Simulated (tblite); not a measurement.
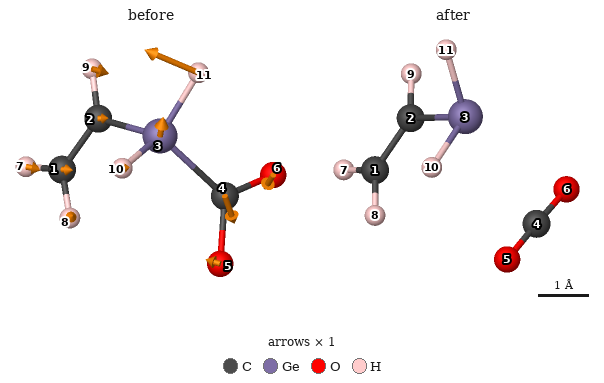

The structure of C₃H₅GeO₂ (multiplicity 2) before (left) and after (right) a relaxation, at one scale. The orange arrows give the displacements, at their true length.

A ball-and-stick model, seen at a tilt.

These are results of GFN2-xTB geometry optimisation, gas phase in tblite 0.8.0, not measurements. 

### Summarise the run.

The largest move after the best rigid fit is that of H11, 1.30 Å. By element the largest moves are H 1.30 Å, C 0.80 Å, O 0.63 Å, Ge 0.48 Å. Near-neighbour distances that change, for instance: Ge3–C4 1.944 → 3.039 Å, Ge3–O6 2.824 → 3.380 Å, C4–O5 1.384 → 1.144 Å, C4–O6 1.268 → 1.144 Å. Bonds break, among them: Ge3–C4 (1.94 → 3.04 Å). Bond angles that change, for instance: O5–C4–O6 117.6° → 178.5°, H10–Ge3–H11 112.9° → 101.5°, C2–Ge3–H11 111.8° → 103.5°. Among other motions, groups turn about C2–Ge3 by about 40°. The energy falls by 2.317 eV in 114 geometry steps.

Time and hardware: the GFN2-xTB geometry optimisation behind this (11 atoms in its input) took 0.42 s of wall time on one thread of Arm Neoverse V2, with a peak memory of 0.18 GiB. The host was shared with other jobs, which can slow a run.
